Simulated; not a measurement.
# Random alloy of the tetragonal HfO2-TiO2 line, x = 0.3125 (96 atoms), relaxed: mesh and functional compared

Which bonds does the relaxation leave, and how do the Kohn-Sham gap, forces and pressure change with k-mesh and functional?

Calculated with an electronic-structure code: Kohn-Sham DFT, PBE, PAW (set soft_2), plane waves; cutoff 420 eV, k-mesh 2×2×2, fermi-dirac smearing of 0.025 eV.

**The cell**

The cell holds 96 atoms: 22 Hf, 64 O and 10 Ti. Its edges and angles: a = 9.995 Å, b = 9.995 Å, c = 10.296 Å, α = 90.0°, β = 90.0°, γ = 90.0°. It derives from HfO2 (tetragonal HfO2-TiO2) and TiO2, repeated 2×2×2. Tetragonal HfO2-TiO2: 96 atoms, 10 of 32 Hf sites given to Ti at random, cell and internal coordinates interpolated linearly between the end members (Vegard's rule); not relaxed, displaced by a Gaussian of 0.02 Å. Lattice constants are starting values near those of PBE.

Cell and atoms were relaxed with PBE. The walk converged after 48 steps by the program's count, with a largest force component of 0.00632 eV/Å; it began at an r.m.s. force component of 0.69 eV/Å. The edges went from 9.995, 9.995, 10.296 to 10.246, 10.144, 10.598 Å, and the volume from 10.715 to 11.310 Å³ an atom (+5.6 %).

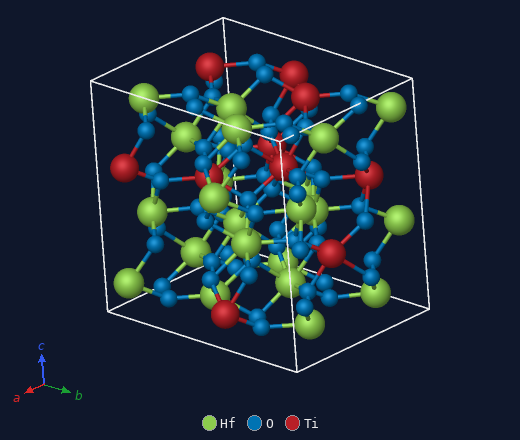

The relaxed cell. Bonds to atoms that aren't drawn are left out.

The input of the reference single point:

```yaml
crystal:
  lattice:
    - [10.24608, -0.00716, -0.0158]
    - [-0.00716, 10.10757, -0.86448]
    - [-0.01628, -0.89053, 10.56003]
  atoms:
    - { symbol: Hf, position: [0.22539, 0.39377, 0.10529] }
    - { symbol: Hf, position: [0.27338, 0.11025, 0.39741] }
    - { symbol: O, position: [0.12118, 0.02235, 0.01403] }
    - { symbol: O, position: [0.1271, 0.02331, 0.2673] }
    [... 90 atom lines left out ...]
    - { symbol: O, position: [0.66021, 0.77744, 0.9274] }
    - { symbol: O, position: [0.58339, 0.7721, 0.67323] }
kpoints:
  mp_grid: { grid: [2, 2, 2] }
hamiltonian:
  xc: pbe
scf:
  occupations: { method: fermi_dirac, width: 0.025 }
output:
  forces: true
  stress: true
  populations: true
  dos:
    method: { smearing: { sigma: 0.08 } }
    de: 0.05
    projected: { site_lists: { Hf: [Hf], O: [O], Ti: [Ti] } }
  eigenvalues: true
  write_density: true
  write_potential: true
  volumetric_format: npy
```

**Bonds after relaxation**

Bonds by pair of elements; cutoffs follow the first minimum of g(r), held within bounds set by covalent radii, and pairs that aren't listed don't count as bonded:

| pair A-B | cutoff (Å) | bonds | mean length (Å) | spread (Å) | shortest (Å) | B about A | A about B |
| --- | --- | --- | --- | --- | --- | --- | --- |
| O-Hf | 2.82 | 154 | 2.15 | 0.082 | 2.02 | 2.41 | 7 |
| O-Ti | 2.83 | 70 | 2.09 | 0.168 | 1.83 | 1.09 | 7 |

How many atoms have how many bonded neighbours:

| element | mean | 3 | 4 | 7 |
| --- | --- | --- | --- | --- |
| Hf | 7 | 0 | 0 | 22 |
| O | 3.5 | 32 | 32 | 0 |
| Ti | 7 | 0 | 0 | 10 |

**Levels of theory**

Single points at the relaxed geometry:

| functional | k-mesh | Kohn-Sham gap (eV) | pressure (GPa) | r.m.s. force component (eV/Å) | SCF cycles | time |
| --- | --- | --- | --- | --- | --- | --- |
| PBE | 2×2×2 | 2.763 | 0.00 | 0.002 | 11 | 9 s |
| PBE | 3×3×3 | 2.763 | 0.00 | 0.002 | 11 | 15 s |
| PBE | 1×1×1 | 2.763 | 0.03 | 0.008 | 11 | 4.5 s |
| HSE06 | 1×1×1 | 4.320 | -6.37 | 0.123 | 27 | 53 s |
| r2SCAN | 2×2×2 | 3.117 | -5.53 | 0.046 | 12 | 14 s |
| PBEsol | 2×2×2 | 2.735 | -7.20 | 0.042 | 12 | 9.6 s |

The gap is that between the highest filled and lowest empty Kohn-Sham level on the run's k-points. Cutoffs: 420 eV for PBE, HSE06 and PBEsol; 500 eV for r2SCAN.

**Findings**

The relaxation changed a cell angle by 9.7°, the edge ratios by 1.4 % and moved atoms by 0.51 Å r.m.s., so the cell may have left the structure that it is named for. The Kohn-Sham gap is 2.76 eV with PBE on the 2×2×2 mesh and 2.76 eV on 3×3×3. On the 1×1×1 mesh HSE06 changes the gap by +1.56 eV against PBE. Carrying that shift over to the 3×3×3 mesh gives 2.76 + 1.56 = 4.32 eV, an estimate that takes the shift to be alike at all k-points. On the reference's mesh the gap changes with r2SCAN by +0.35 eV and PBEsol by -0.03 eV. Against the reference the pressure changes with r2SCAN by -5.5 GPa and PBEsol by -7.2 GPa; a negative change means a smaller volume than PBE would take. The denser mesh moves the energy by -0.0 meV/atom and the pressure by +0.00 GPa.

Limits: All single points share the geometry relaxed with PBE. One random arrangement of the atoms on their sites. Spin–orbit coupling is left out, which matters for the levels of the heavy elements. In some runs the program notes that the exchange threshold is loose for the stress and the SCF threshold is loose for the stress.

Measured cost of this study's runs, whether or not they are used above (Hf11Ti5O32, 96 atoms), all on 1 × NVIDIA H100 80GB HBM3 with 6 threads of AMD EPYC 7R13 (Zen 3), shared host:

| run | level | k-mesh | cutoff | wall time |
| --- | --- | --- | --- | --- |
| SCF | PBE | 2×2×2 | 420 eV | 5.4 s |
| cell relaxation | PBE | 2×2×2 | 420 eV | 3.3 min |
| SCF and DOS | PBE | 2×2×2 | 420 eV | 9 s |
| SCF and DOS | PBE | 3×3×3 | 420 eV | 15 s |
| SCF and DOS | PBE | 1×1×1 | 420 eV | 4.5 s |
| SCF and DOS | HSE06 | 1×1×1 | 420 eV | 53 s |
| SCF and DOS | r2SCAN | 2×2×2 | 500 eV | 14 s |
| SCF and DOS | PBEsol | 2×2×2 | 420 eV | 9.6 s |

[Logs are printed without paths, hosts, clocks, repeated set-up lines and the standing remarks that a program may print on its own settings, such as how far it seeks lower states.]

[Hosts, paths, dates, database ids (printed as entryN), source tags and the programs' standing remarks are cut or masked in the printed files.]
